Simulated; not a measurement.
# Σ3 (111) boundary in fcc Cu: structure and resistance, part 3 of 3

Aim: the relaxed structure and the specific resistance of the Σ3 (111) boundary in fcc Cu.

unnamed code; plane-wave DFT, PBEsol, PAW files; relaxation of a bicrystal slab with its lowest layers held; PAW set soft_1 (the session's first sound run).

So far. Step 3 (Transmission across the boundary): The larger of the two leads' potential steps is 9 meV from period to period, small in itself. The program estimates the junction's conductance to 3.7 % from the k-mesh, 0.1 % from the leads' distance from neutral and 0.2 % from their steps. Step 4 (Specific resistance): Averaged over the energies near the Fermi level, 97.3 % of the channels pass, which makes 0.0252 fΩ m².

### Step 5. Single-crystal slab for reference

This step: plane-wave DFT, PBEsol, PAW files; relaxation of a single-crystal slab with its lowest layers held; PAW set soft_1.

System of this step: Cu slab, plane (1, 1, 1). The cell holds 10 atoms: 10 Cu. Cell: a = 2.556 Å, b = 2.556 Å, c = 29.784 Å, α = 90.0°, β = 90.0°, γ = 120.0°. It derives from Cu. Vacuum lies along c.

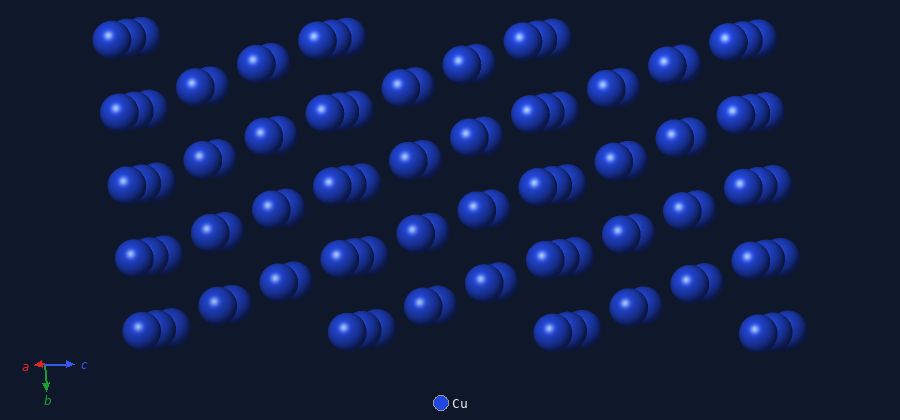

The cell of this step (copper blue). 2×4×1 cells are drawn. Some periodic images of atoms are drawn too.

The input, input.yaml:

```yaml
crystal:
  lattice:
    - [2.5561627297, 0.0, 0.0]
    - [-1.2780813649, 2.2137018601, 0.0]
    - [0.0, 0.0, 29.7838831619]
  atoms:
    - { symbol: Cu, position: [0.9999999998, 0.9999999999, 0.1678760279] }
    - { symbol: Cu, position: [0.3333333332, 0.6666666665, 0.2379507766] }
    - { symbol: Cu, position: [0.6666666665, 0.3333333332, 0.3080255254] }
    - { symbol: Cu, position: [0.9999999999, 0.9999999999, 0.3781002741] }
    - { symbol: Cu, position: [0.3333333332, 0.6666666666, 0.4481750228] }
    - { symbol: Cu, position: [0.6666666666, 0.3333333333, 0.5182497716] }
    - { symbol: Cu, position: [0.9999999999, 1.0, 0.5883245203] }
    - { symbol: Cu, position: [0.3333333333, 0.6666666666, 0.6583992691] }
    - { symbol: Cu, position: [0.6666666666, 0.3333333333, 0.7284740178] }
    - { symbol: Cu, position: [0.0, 0.0, 0.7985487665] }
kpoints:
  mp_grid: { grid: [10, 10, 1] }
hamiltonian:
  xc: pbesol
  pseudopotentials: { kind: paw, paw: { folder: soft_1 }, xc_functional: pbe }
scf:
  occupations: { method: fermi_dirac, width: 0.1 }
relax:
  f_tol: 0.03
  max_steps: 80
  constraints: [{ sites: [0, 1] }]
```

On the command line:

```bash
$ dft run input.yaml --threads 4 --pin off --max-ram 15360MiB --backend cpu --events-out ev --progress --plain --runs-dir out
```

Numbers of over 12 decimals in the logs are rounded to 6 here.

What it wrote:

```text
Warning: crystal.symmetry: narrowed to the stabiliser of the relax constraints — unitary ops 12 → 6; lowered at sites 0, 1, 8, 9 (the operations that carried what is held of a site onto what its image site leaves free; the constrained walk keeps no symmetry that its constraints do not admit)
[...]
Crystal: 10 atoms, lattice volume = 168.535 Å³
Basis set: ecut = 420 eV, 3357 PW (Γ), exchange–correlation on 36×36×400 points (8 copies of the dense FFT grid, shifted against one another)
Bands: 114, of which v1, the nominal top of the filled ones, is band 95 counted from 1 (94 counted from 0)
Symmetry: 6 space group operations
k-points: 14 of 100 (time reversal used)
[...]
SCF iter   1: F=—  HF=-65897.038824 eV  |F-HF|=—  |Δ(HF+E_count)|=         —  Δρ=2.43e-1  dr2=5.94e1  ethr=3.10e-3  ⟨swp⟩=5.6  Hψ=5615  notcnv=0  defer=37
[...]
SCF iter  10: F=-65886.522293 eV  HF=-65886.522300 eV  |F-HF|=6.90e-6  |Δ(HF+E_count)|=   3.54e-6  Δρ=6.56e-5  dr2=1.08e-5  ethr=1.18e-8  ⟨swp⟩=3.2  Hψ=5471  notcnv=0
SCF 1 converged in 10 iterations: F = -65886.522293 eV  dr2 = 1.08e-5
[...]
relax step   1: F+E_penalty+E_count = -65886.52229295 eV  Δ(F+E_penalty+E_count) = +0.000e0 eV  max|allowed force component| = 3.109e-1 eV/Å  Δτ_max = 0.0000 Å  (10 SCF iters, dr2 threshold 2.25e-5 eV, accepted)
[...]
SCF iter   9: F=-65886.569238 eV  HF=-65886.569237 eV  |F-HF|=6.37e-7  |Δ(HF+E_count)|=   4.95e-6  Δρ=3.80e-5  dr2=3.77e-6  ethr=3.18e-9  ⟨swp⟩=3.3  Hψ=6402  notcnv=0
SCF 2 converged in 9 iterations: F = -65886.569238 eV  dr2 = 3.77e-6
[...]
relax step   2: F+E_penalty+E_count = -65886.56923766 eV  Δ(F+E_penalty+E_count) = -4.694e-2 eV  max|allowed force component| = 2.012e-1 eV/Å  Δτ_max = 0.1934 Å  (9 SCF iters, dr2 threshold 6.04e-6 eV, accepted)
[...]
SCF iter   9: F=-65886.594002 eV  HF=-65886.594001 eV  |F-HF|=6.89e-7  |Δ(HF+E_count)|=   6.52e-6  Δρ=4.10e-5  dr2=2.28e-6  ethr=1.33e-9  ⟨swp⟩=3.6  Hψ=6696  notcnv=0
SCF 3 converged in 9 iterations: F = -65886.594002 eV  dr2 = 2.28e-6
relax step   3: F+E_penalty+E_count = -65886.59400169 eV  Δ(F+E_penalty+E_count) = -2.476e-2 eV  max|allowed force component| = 5.022e-2 eV/Å  Δτ_max = 0.1923 Å  (9 SCF iters, dr2 threshold 2.53e-6 eV, accepted)
[...]
SCF iter  11: F=-65886.601077 eV  HF=-65886.601077 eV  |F-HF|=2.39e-8  |Δ(HF+E_count)|=   2.94e-7  Δρ=4.52e-6  dr2=3.73e-8  ethr=5.26e-11  ⟨swp⟩=4.5  Hψ=5297  notcnv=0
SCF 4 converged in 11 iterations: F = -65886.601077 eV  dr2 = 3.73e-8
relax step   4: F+E_penalty+E_count = -65886.60107740 eV  Δ(F+E_penalty+E_count) = -7.076e-3 eV  max|allowed force component| = 2.528e-2 eV/Å  Δτ_max = 0.1619 Å  (11 SCF iters, accepted)
SCF converged after 11 iterations
Free energy (F): -65886.601077 eV
[...]
Internal energy: -65886.494978 eV  (E = F + TS)
E sigma→0 (E₀):  -65886.548028 eV
Entropy (-TS):   -0.106099 eV (-10.610 meV/atom)
Fermi energy:    9.900321 eV
[...]
--- Forces (eV/Å), atoms counted from 1 ---
  atom   1  Cu     0.00000000    -0.00000000     0.29237438
  atom   2  Cu    -0.00000000    -0.00000000    -0.30880868
  atom   3  Cu     0.00000000     0.00000000    -0.01423957
  atom   4  Cu     0.00000000     0.00000000     0.00189009
  atom   5  Cu     0.00000000     0.00000000     0.00157282
  atom   6  Cu     0.00000000    -0.00000000     0.00623535
  atom   7  Cu    -0.00000000    -0.00000000     0.00889563
  atom   8  Cu    -0.00000000    -0.00000000     0.02528201
  atom   9  Cu     0.00000000     0.00000000     0.00408754
  atom  10  Cu    -0.00000000     0.00000000    -0.01722335
  max |Σ_I F_I| component: 6.62e-5 eV/Å
--- Relaxed structure (4 steps of the walk, 4 accepted, 0 SCFs on fresh bases) ---
  F+E_penalty+E_count = -65886.60107740 eV   max|allowed force component| = 2.528e-2 eV/Å
  atoms:
    - { symbol: Cu, position: [1.0, 1.000000, 0.167876] }
    - { symbol: Cu, position: [0.333333, 0.666667, 0.23795077661] }
    - { symbol: Cu, position: [0.666667, 0.333333, 0.305469] }
    - { symbol: Cu, position: [1.0, 1.000000, 0.373370] }
    - { symbol: Cu, position: [0.333333, 0.666667, 0.441183] }
    - { symbol: Cu, position: [0.666667, 0.333333, 0.509153] }
    - { symbol: Cu, position: [1.0, 1.000000, 0.577013] }
    - { symbol: Cu, position: [0.333333, 0.666667, 0.645052] }
    - { symbol: Cu, position: [0.666667, 0.333333, 0.712857] }
    - { symbol: Cu, position: [-1.1787132631655575e-17, -4.8662127403067205e-18, 0.780450] }
```

It took 42 s on 4 threads of Arm Neoverse V1, shared host; peak memory 0.72 GiB.

Relaxation path:

| step | energy less that of the first step (eV) | largest force component (eV/Å) |
| --- | --- | --- |
| 1 | 0.0000 | 0.3109 |
| 2 | -0.0469 | 0.2012 |
| 3 | -0.0717 | 0.0502 |
| 4 | -0.0788 | 0.0253 |

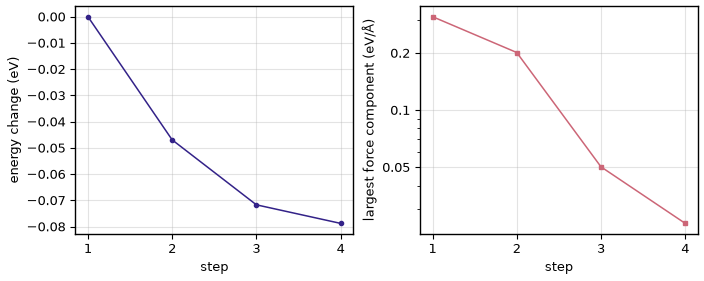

Energy and largest force along the relaxation.

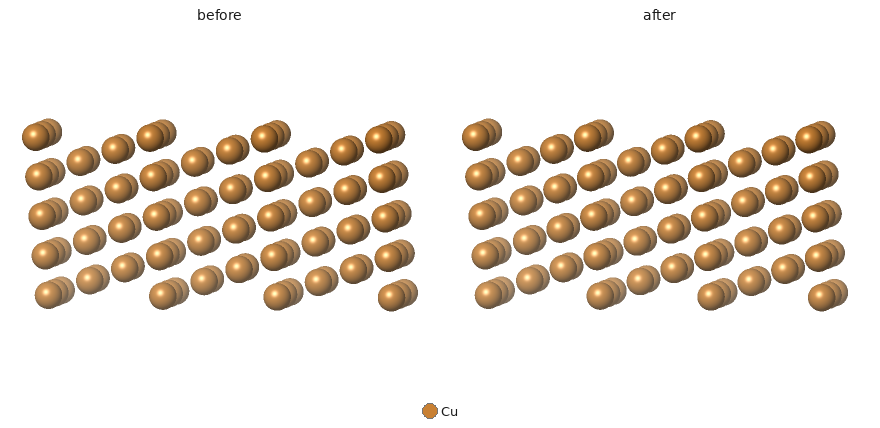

The structure before and after the relaxation, drawn at the same scale.

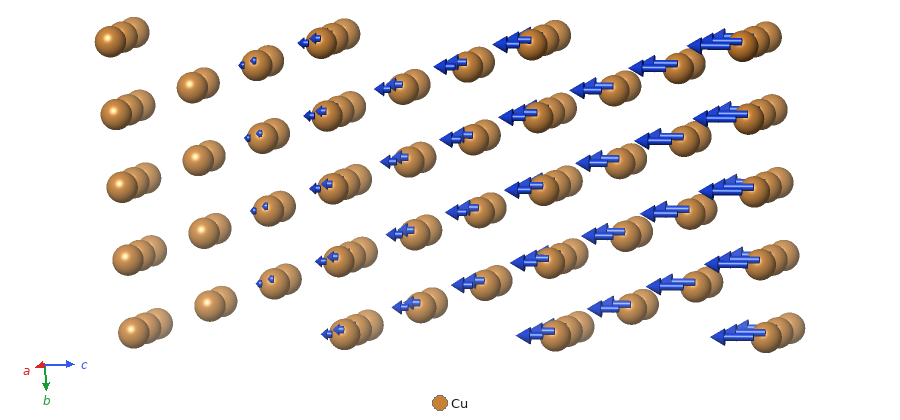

Displacements in the relaxation, exaggerated; the longest in the cell stands for 0.54 Å. 2×4×1 cells are drawn. Some periodic images of atoms are drawn too.

The atoms that moved most (Å):

| atom | dx | dy | dz | length |
| --- | --- | --- | --- | --- |
| Cu10 | 0.000 | 0.000 | -0.539 | 0.539 |
| Cu9 | 0.000 | 0.000 | -0.465 | 0.465 |
| Cu8 | 0.000 | 0.000 | -0.398 | 0.398 |
| Cu7 | 0.000 | 0.000 | -0.337 | 0.337 |
| Cu6 | 0.000 | 0.000 | -0.271 | 0.271 |
| Cu5 | 0.000 | 0.000 | -0.208 | 0.208 |
| Cu4 | 0.000 | 0.000 | -0.141 | 0.141 |
| Cu3 | 0.000 | 0.000 | -0.076 | 0.076 |

The relaxed structure:

```cif
data_structure
_symmetry_space_group_name_H-M 'P 1'
_symmetry_Int_Tables_number 1
_cell_length_a 2.5562
_cell_length_b 2.5562
_cell_length_c 29.7839
_cell_angle_alpha 90.000
_cell_angle_beta 90.000
_cell_angle_gamma 120.000
_cell_volume 168.53
loop_
_atom_site_label
_atom_site_type_symbol
_atom_site_fract_x
_atom_site_fract_y
_atom_site_fract_z
_atom_site_occupancy
Cu1 Cu 0.00000 0.00000 0.16788 1
Cu2 Cu 0.33333 0.66667 0.23795 1
Cu3 Cu 0.66667 0.33333 0.30547 1
Cu4 Cu 0.00000 0.00000 0.37337 1
Cu5 Cu 0.33333 0.66667 0.44118 1
Cu6 Cu 0.66667 0.33333 0.50915 1
Cu7 Cu 0.00000 0.00000 0.57701 1
Cu8 Cu 0.33333 0.66667 0.64505 1
Cu9 Cu 0.66667 0.33333 0.71286 1
Cu10 Cu 0.00000 0.00000 0.78045 1
```

This step gave:

* free energy: -65886.6011 eV
* energy at zero smearing: -65886.5480 eV
* Fermi energy: 9.900 eV

The largest force component on a free atom ends at 0.025 eV/Å, under the tolerance of 0.03, after 4 steps.

### Step 6. Bulk reference

This step: plane-wave DFT, PBEsol, PAW files; bulk reference; PAW set soft_1.

System of this step: Cu. Symmetry: Fm-3m, No. 225, cubic system. Conventional cell: a = 3.615 Å, b = 3.615 Å, c = 3.615 Å, α = 90.00°, β = 90.00°, γ = 90.00°. Cu has 12 Cu at 2.56 Å nearest.

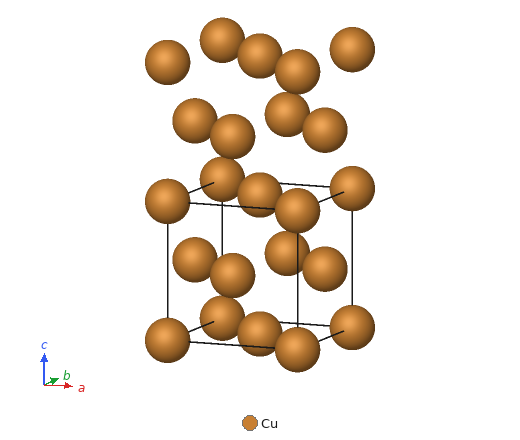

The cell of this step (copper orange). 1×1×2 conventional cells are drawn. Some periodic images of atoms are drawn too.

input.yaml, the sections that differ from step 5:

```yaml
crystal:
  lattice:
    - [0.0, 1.80748, 1.80748]
    - [1.80748, 0.0, 1.80748]
    - [1.80748, 1.80748, 0.0]
  atoms:
    - { symbol: Cu, position: [0.0, 0.0, 0.0] }
kpoints:
  mp_grid: { grid: [21, 21, 21] }
# hamiltonian, scf: as in step 5
# relax: removed
```

What it wrote:

```text
[...]
Crystal: 1 atoms, lattice volume = 11.810 Å³
Basis set: ecut = 420 eV, 259 PW (Γ)
Bands: 14, of which v1, the nominal top of the filled ones, is band 10 counted from 1 (9 counted from 0)
Symmetry: 48 space group operations
[...]
k-points: 286 of 9261
[...]
SCF iter   1: F=—  HF=-6589.862719 eV  |F-HF|=—  |Δ(HF+E_count)|=         —  Δρ=2.93e-1  dr2=6.03e0  ethr=3.10e-3  ⟨swp⟩=4.9  Hψ=19000  notcnv=0
[...]
SCF iter   7: F=-6588.773845 eV  HF=-6588.773845 eV  |F-HF|=4.03e-10  |Δ(HF+E_count)|=   2.59e-9  Δρ=3.40e-6  dr2=8.02e-10  ethr=4.75e-10  ⟨swp⟩=2.0  Hψ=6916  notcnv=0
SCF 1 converged in 7 iterations: F = -6588.773845 eV  dr2 = 8.02e-10
[...]
SCF converged after 7 iterations
Free energy (F): -6588.773845 eV
[...]
Internal energy: -6588.762860 eV  (E = F + TS)
E sigma→0 (E₀):  -6588.768352 eV
Entropy (-TS):   -0.010985 eV (-10.985 meV/atom)
Fermi energy:    16.186307 eV
[...]
```

It took 1 s on 4 threads; peak memory 0.3 GiB.

This step gave:

```
free energy             : -6588.7738 eV
energy at zero smearing : -6588.7684 eV
Fermi energy            : 16.19 eV
```

### Step 7. Boundary energy

This step: plane-wave DFT, PBEsol, PAW files; bicrystal less single-crystal slab less bulk atoms, a boundary area; PAW set soft_1.

Numbers from this step:

```
excess energy of the cell : 0.01115 eV
boundary energy           : 0.03157 J/m²
```

The boundary costs 0.032 J/m².

By hand: 0.0112 eV / 5.659 Å² × 16.02 = 0.0316 J/m².

### Step 8. Results

- specific resistance of the boundary: 0.0252 fΩ m²
- share of channels that pass: 0.973
- boundary energy: 0.0316 J/m²

What this shows: The boundary has a specific resistance of 0.025 fΩ m² and an energy of 0.032 J/m². The boundary reflects 2.7 % of the channels; 0.025 fΩ m² is 0.25×10⁻¹² Ω·cm². That equals the resistance of 1.5 nm of bulk Cu at 300 K (measured 1.725 µΩ cm, CRC Handbook of Chemistry and Physics, 84th ed., 2003, Electrical Resistivity of Pure Metals).

[Logs are printed without paths, hosts, clocks, repeated set-up lines and the standing remarks that a program may print on its own settings, such as how far it seeks lower states.]

[Hosts, paths, dates, database ids (printed as entryN), source tags and the programs' standing remarks are cut or masked in the printed files.]
